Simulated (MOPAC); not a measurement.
Run report: CH5FGa2, geometry relaxation

System: CH5FGa2.
Method: PM6-D3H4X, closed shell, dispersion D3H4X, COSMO solvent (MOPAC 23.2.5).

The geometry comes from this level: GFN2-xTB.

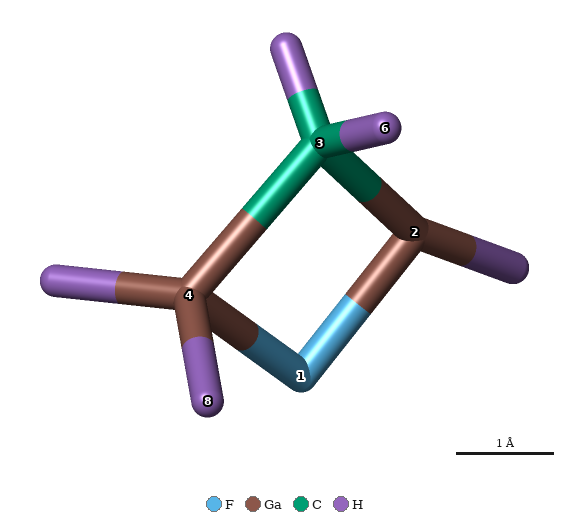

Fig. 1: The input geometry (stick view, seen at a tilt; atoms are numbered from 1 in the order of the input). Sticks mark near contacts.

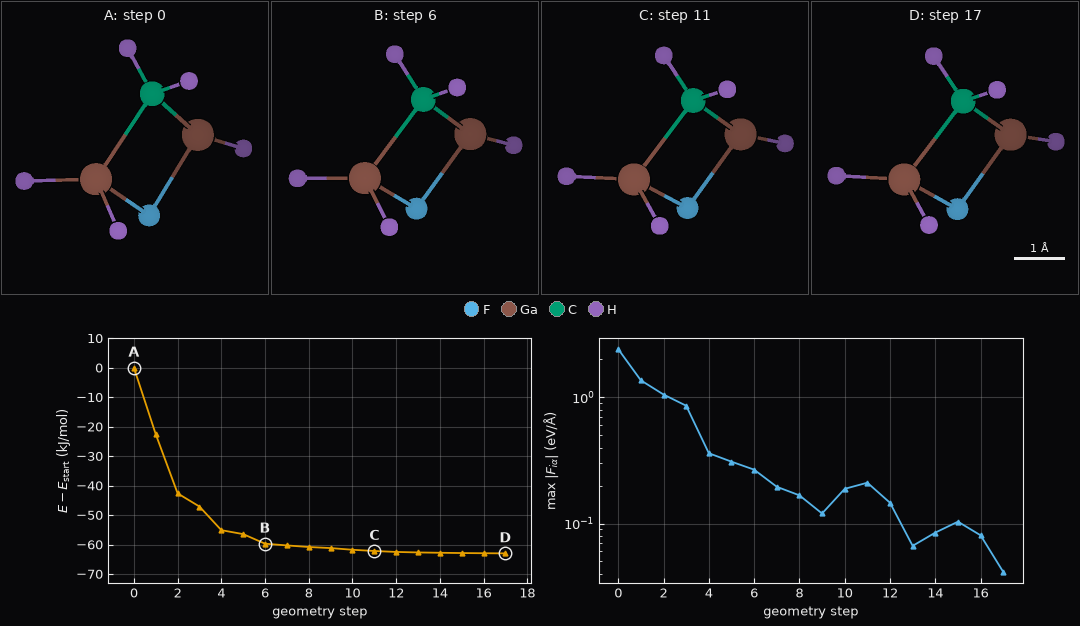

Fig. 2: Frames of the relaxation (ball-and-stick view, seen at a tilt) above the curves, on which the letters mark them (steps are counted from 0).

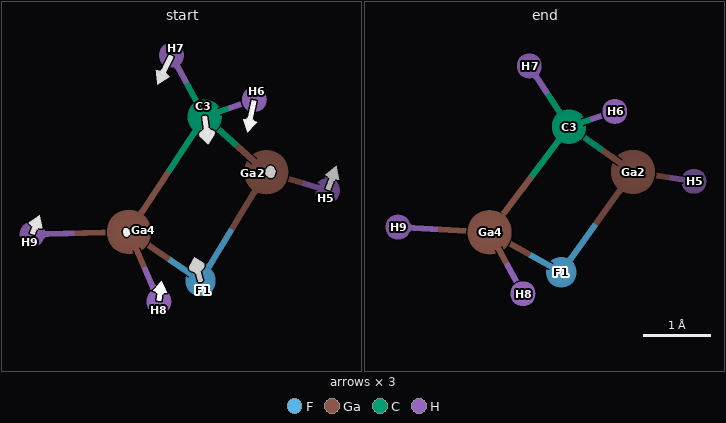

Fig. 3: Before (left) and after (right) the relaxation, at one scale (ball-and-stick view, seen at a tilt). The white arrows give the displacements, magnified 3 times. After 17 geometry steps the energy has fallen by 63.0 kJ/mol. The largest force component goes from 2.4 to 0.041 eV/Å. C3 moves most after the best rigid fit: 0.19 Å. By element the largest moves are C 0.19 Å, H 0.19 Å, F 0.18 Å, Ga 0.09 Å. Among the contacts that change: F1–Ga4 2.167 → 2.058 Å, Ga2–H5 1.575 → 1.478 Å, Ga2–C3 2.029 → 1.950 Å, Ga4–H8 1.560 → 1.486 Å. Among the angles that change: F1–Ga2–H5 101.7° → 114.2°, F1–Ga2–C3 93.7° → 82.1°, Ga2–F1–Ga4 91.0° → 101.6°. (Atoms are counted from 1 in the order of the input.)

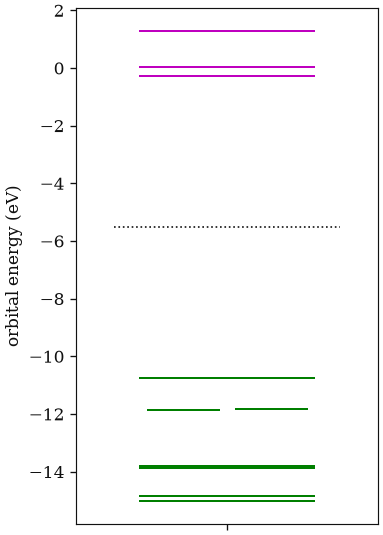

Fig. 4: Orbital energies near the frontier; the dotted line parts filled from empty levels, and levels within 0.02 eV of each other stand side by side. Highest filled −10.76 eV, lowest empty −0.29 eV, 10.47 eV apart.

These pictures come from the run below.

Input (job.py):
```python
from ase.calculators.mopac import MOPAC
from ase.optimize import BFGS
from ase import Atoms

atoms = Atoms(
    ['F', 'Ga', 'C', 'Ga', 'H', 'H', 'H', 'H', 'H'],
    positions=[
        [-1.547830, 0.095370, -0.788180],
        [0.054390, 1.071350, -1.170110],
        [1.112450, 0.172250, 0.308770],
        [-0.562850, -0.965430, 0.823870],
        [-0.399030, 1.971070, -2.380560],
        [1.984330, -0.332120, -0.122790],
        [1.476600, 0.931190, 1.010220],
        [-0.671230, -2.428020, 0.291440],
        [-1.446840, -0.515650, 2.027330],
    ],
)
calc = MOPAC(label="job", method="PM6-D3H4X", task="1SCF GRADIENTS EPS=5 RSOLV=1.3 THREADS=1 AUX(PRECISION=6)", charge=0)
atoms.calc = calc
opt = BFGS(atoms, trajectory="opt.traj")
done = opt.run(fmax=0.05, steps=80)
print("converged:", done)
energy = atoms.get_potential_energy()
print(f"heat of formation: {energy:.6f} eV")
print("forces (eV/A):")
for sym, f in zip(atoms.get_chemical_symbols(), atoms.get_forces()):
    print(f"{sym:2s} {f[0]:10.5f} {f[1]:10.5f} {f[2]:10.5f}")
print("dipole (e A):", atoms.get_dipole_moment().round(4))
print("heat of formation (kcal/mol): %.4f" % (calc.get_final_heat_of_formation() / 0.0433641153))
print("final positions (A):")
for atom in atoms:
    print(f"{atom.symbol:2s} {atom.x:11.6f} {atom.y:11.6f} {atom.z:11.6f}")
```

Run as:
```bash
export ASE_MOPAC_COMMAND="mopac PREFIX.mop > /dev/null 2>&1"
python job.py
```

What the program printed:
```
Step          Energy          fmax
BFGS:    0        -1.446278        2.790007
BFGS:    1        -1.680527        1.711125
BFGS:    2        -1.888191        1.071341
BFGS:    3        -1.934643        0.863872
BFGS:    4        -2.017607        0.510824
BFGS:    5        -2.031498        0.417975
BFGS:    6        -2.065219        0.344712
BFGS:    7        -2.071268        0.281753
BFGS:    8        -2.076801        0.217360
BFGS:    9        -2.080598        0.167852
BFGS:   10        -2.086537        0.197386
BFGS:   11        -2.090823        0.232957
BFGS:   12        -2.094179        0.180127
BFGS:   13        -2.095943        0.099702
BFGS:   14        -2.097102        0.102726
BFGS:   15        -2.098068        0.115515
BFGS:   16        -2.098693        0.085040
BFGS:   17        -2.099231        0.045968
converged: True
heat of formation: -2.099231 eV
forces (eV/A):
F     0.02311    0.00588    0.00258
Ga   -0.03478    0.00038   -0.01582
C     0.01018    0.01373   -0.00949
Ga    0.03018   -0.00477    0.01720
H     0.03170   -0.00568    0.02328
H    -0.00508    0.02273   -0.01139
H    -0.00030    0.00770   -0.02448
H    -0.01813   -0.04130   -0.00886
H    -0.03689    0.00133    0.02696
dipole (e A): [ 0.6491  0.7316 -0.5244]
heat of formation (kcal/mol): -48.4094
final positions (A):
F    -1.401067    0.056721   -0.685926
Ga    0.043977    1.131697   -1.235887
C     0.946805    0.191769    0.214099
Ga   -0.559955   -1.004099    0.864060
H    -0.262118    2.021470   -2.375052
H     1.818627   -0.405799   -0.153698
H     1.294614    0.890514    1.015991
H    -0.557802   -2.388659    0.323170
H    -1.323092   -0.493605    2.033234
```

Trajectory as extended XYZ (Å, eV, eV/Å), 12 of the 18 frames kept, from step=0 to step=17:
```
9
Properties=species:S:1:pos:R:3:forces:R:3 step=0 energy=-1.44628
F    -1.5478    0.0954   -0.7882    1.4718  -0.0326   0.6743
Ga    0.0544    1.0714   -1.1701   -0.5542   0.6850  -0.9785
C     1.1124    0.1722    0.3088   -2.4120   0.2567  -1.3786
Ga   -0.5628   -0.9654    0.8239   -0.1020  -0.7621   0.7726
H    -0.3990    1.9711   -2.3806    0.6629  -0.8471   1.2353
H     1.9843   -0.3321   -0.1228    0.1002  -0.5878  -0.0559
H     1.4766    0.9312    1.0102   -0.1792   0.1062   0.5648
H    -0.6712   -2.4280    0.2914    0.2111   1.3155   0.2444
H    -1.4468   -0.5157    2.0273    0.8014  -0.1340  -1.0784
9
Properties=species:S:1:pos:R:3:forces:R:3 step=2 energy=-1.88819
F    -1.4745    0.0915   -0.7521    0.4977  -0.2639   0.5056
Ga    0.0339    1.0962   -1.2054    0.3082  -0.2207   0.4028
C     1.0157    0.1894    0.2459    0.2570   0.1619  -0.0578
Ga   -0.5611   -0.9944    0.8557    0.4557   0.3073  -0.1350
H    -0.3682    1.9373   -2.3294    0.1121   0.3229  -0.3154
H     1.9690   -0.3532   -0.1204   -1.0538   0.1167   0.1214
H     1.4559    0.9232    1.0244   -0.7906  -0.5477  -0.4719
H    -0.6603   -2.3699    0.3013    0.1440  -0.0435  -0.1125
H    -1.4103   -0.5200    1.9799    0.0698   0.1669   0.0628
9
Properties=species:S:1:pos:R:3:forces:R:3 step=3 energy=-1.93464
F    -1.4590    0.0872   -0.7406    0.3192  -0.2962   0.4629
Ga    0.0359    1.0961   -1.2039    0.2869  -0.0437   0.1924
C     1.0079    0.1935    0.2379    0.2956   0.0384   0.0924
Ga   -0.5544   -0.9934    0.8575    0.3513   0.2710  -0.1388
H    -0.3630    1.9380   -2.3280    0.1066   0.3172  -0.3101
H     1.9524   -0.3542   -0.1185   -0.8588   0.0469   0.0318
H     1.4423    0.9147    1.0195   -0.6899  -0.3849  -0.3495
H    -0.6570   -2.3638    0.3008    0.1521  -0.1291  -0.1227
H    -1.4051   -0.5181    1.9753    0.0370   0.1803   0.1417
9
Properties=species:S:1:pos:R:3:forces:R:3 step=5 energy=-2.03150
F    -1.4077    0.0614   -0.6901   -0.0062  -0.1316   0.1381
Ga    0.0501    1.1061   -1.2068    0.0308   0.2302  -0.2394
C     0.9910    0.2003    0.2230   -0.0490  -0.1382   0.1350
Ga   -0.5298   -0.9858    0.8597   -0.2227  -0.1229   0.0300
H    -0.3424    1.9519   -2.3347    0.0786   0.2366  -0.2286
H     1.8845   -0.3635   -0.1193    0.0719  -0.3093  -0.2658
H     1.3811    0.8875    1.0032   -0.1642   0.2740   0.2696
H    -0.6392   -2.3533    0.2946    0.1860  -0.1626  -0.0444
H    -1.3876   -0.5045    1.9704    0.0749   0.1237   0.2055
9
Properties=species:S:1:pos:R:3:forces:R:3 step=6 energy=-2.06522
F    -1.3876    0.0414   -0.6597    0.0738   0.1823  -0.1752
Ga    0.0591    1.1247   -1.2226   -0.0778  -0.1435   0.1249
C     0.9836    0.1939    0.2271   -0.0999   0.0617  -0.1173
Ga   -0.5343   -0.9901    0.8618   -0.2673  -0.1935   0.0997
H    -0.3291    1.9754   -2.3551    0.0540   0.1452  -0.1362
H     1.8598   -0.3880   -0.1376    0.0665  -0.1208  -0.1004
H     1.3436    0.8941    1.0139   -0.0292   0.1213   0.1295
H    -0.6192   -2.3613    0.2887    0.1552  -0.0719   0.0529
H    -1.3760   -0.4901    1.9835    0.1247   0.0192   0.1222
9
Properties=species:S:1:pos:R:3:forces:R:3 step=8 energy=-2.07680
F    -1.3804    0.0429   -0.6586   -0.0220   0.1371  -0.1673
Ga    0.0585    1.1274   -1.2257   -0.0534  -0.0247   0.0033
C     0.9788    0.1928    0.2264   -0.0548   0.0112  -0.0335
Ga   -0.5477   -0.9996    0.8662   -0.0069  -0.0058   0.0011
H    -0.3211    1.9900   -2.3678    0.1026  -0.0092   0.0594
H     1.8538   -0.4014   -0.1486   -0.1032   0.0640   0.0475
H     1.3290    0.9017    1.0227   -0.0448  -0.0905  -0.0822
H    -0.6043   -2.3698    0.2891    0.1014  -0.0697   0.0648
H    -1.3666   -0.4839    1.9962    0.0811  -0.0124   0.1071
9
Properties=species:S:1:pos:R:3:forces:R:3 step=9 energy=-2.08060
F    -1.3779    0.0469   -0.6622   -0.0965   0.0666  -0.1201
Ga    0.0568    1.1273   -1.2263   -0.0089   0.0492  -0.0598
C     0.9753    0.1931    0.2245   -0.0522  -0.0301   0.0151
Ga   -0.5522   -1.0031    0.8679    0.0712   0.0574  -0.0388
H    -0.3161    1.9940   -2.3699    0.1098  -0.0323   0.0886
H     1.8494   -0.4040   -0.1507   -0.1193   0.0887   0.0650
H     1.3235    0.9018    1.0235   -0.0424  -0.1140  -0.1097
H    -0.5973   -2.3735    0.2909    0.0773  -0.0642   0.0636
H    -1.3614   -0.4824    2.0021    0.0610  -0.0213   0.0961
9
Properties=species:S:1:pos:R:3:forces:R:3 step=11 energy=-2.09082
F    -1.3778    0.0598   -0.6775   -0.2107  -0.0986   0.0131
Ga    0.0531    1.1299   -1.2307    0.0725   0.0988  -0.0764
C     0.9607    0.1924    0.2193   -0.0628  -0.0622   0.0420
Ga   -0.5593   -1.0088    0.8704    0.1037   0.0944  -0.0634
H    -0.2958    2.0035   -2.3710    0.0862   0.0132   0.0261
H     1.8307   -0.4063   -0.1527   -0.0357   0.0442   0.0312
H     1.3059    0.8953    1.0197   -0.0040  -0.0464  -0.0451
H    -0.5741   -2.3855    0.3002    0.0119   0.0155   0.0724
H    -1.3433   -0.4803    2.0222    0.0388  -0.0590   0.0002
9
Properties=species:S:1:pos:R:3:forces:R:3 step=12 energy=-2.09418
F    -1.3833    0.0631   -0.6839   -0.1461  -0.0974   0.0402
Ga    0.0533    1.1321   -1.2330    0.0267   0.0270  -0.0146
C     0.9539    0.1911    0.2179   -0.0428  -0.0213   0.0063
Ga   -0.5593   -1.0085    0.8698    0.0355   0.0497  -0.0412
H    -0.2866    2.0069   -2.3704    0.0670   0.0551  -0.0299
H     1.8235   -0.4053   -0.1520    0.0191  -0.0040  -0.0018
H     1.3004    0.8915    1.0168    0.0096   0.0070   0.0098
H    -0.5658   -2.3894    0.3056   -0.0076   0.0523   0.0728
H    -1.3360   -0.4815    2.0293    0.0385  -0.0683  -0.0417
9
Properties=species:S:1:pos:R:3:forces:R:3 step=14 energy=-2.09710
F    -1.3939    0.0615   -0.6874    0.0062  -0.0270   0.0298
Ga    0.0531    1.1337   -1.2345   -0.0847  -0.0526   0.0246
C     0.9482    0.1897    0.2170    0.0298   0.0354  -0.0292
Ga   -0.5584   -1.0060    0.8672   -0.0369  -0.0043  -0.0115
H    -0.2768    2.0120   -2.3715    0.0530   0.0543  -0.0352
H     1.8199   -0.4044   -0.1515    0.0281  -0.0210  -0.0190
H     1.2976    0.8893    1.0151    0.0064   0.0301   0.0276
H    -0.5607   -2.3897    0.3133   -0.0157   0.0315   0.0436
H    -1.3291   -0.4861    2.0322    0.0139  -0.0464  -0.0307
9
Properties=species:S:1:pos:R:3:forces:R:3 step=15 energy=-2.09807
F    -1.3979    0.0592   -0.6869    0.0480   0.0039   0.0148
Ga    0.0511    1.1334   -1.2350   -0.1034  -0.0501   0.0121
C     0.9470    0.1899    0.2163    0.0459   0.0425  -0.0287
Ga   -0.5587   -1.0050    0.8657   -0.0274  -0.0093  -0.0021
H    -0.2717    2.0156   -2.3731    0.0481   0.0285  -0.0081
H     1.8195   -0.4049   -0.1521    0.0133  -0.0065  -0.0153
H     1.2966    0.8895    1.0155    0.0014   0.0202   0.0093
H    -0.5594   -2.3887    0.3172   -0.0154  -0.0044   0.0198
H    -1.3263   -0.4890    2.0322   -0.0103  -0.0249  -0.0018
9
Properties=species:S:1:pos:R:3:forces:R:3 step=17 energy=-2.09923
F    -1.4011    0.0567   -0.6859    0.0231   0.0059   0.0026
Ga    0.0440    1.1317   -1.2359   -0.0348   0.0004  -0.0158
C     0.9468    0.1918    0.2141    0.0102   0.0137  -0.0095
Ga   -0.5600   -1.0041    0.8641    0.0302  -0.0048   0.0172
H    -0.2621    2.0215   -2.3751    0.0317  -0.0057   0.0233
H     1.8186   -0.4058   -0.1537   -0.0051   0.0227  -0.0114
H     1.2946    0.8905    1.0160   -0.0003   0.0077  -0.0245
H    -0.5578   -2.3887    0.3232   -0.0181  -0.0413  -0.0089
H    -1.3231   -0.4936    2.0332   -0.0369   0.0013   0.0270
```

Key numbers:

| quantity | value |
| --- | --- |
| outcome | converged |
| total energy | −28.712223 hartree |
| dispersion energy | −0.001227 hartree |
| heat of formation | −48.41 kcal/mol |
| basis functions | 21 |
| largest force | 0.046 eV/Å |
| HOMO | −10.76 eV |
| LUMO | −0.29 eV |
| dipole moment | 5.33 D |
| hardware | 1 thread of Arm Neoverse N1, 16 GiB of memory available, shared host |
| wall time | 1.7 s |
| peak memory | 0.12 GiB |

Settings chosen away from the usual ones: eps; rsolv. MOPAC's energies along a path are heats of formation.
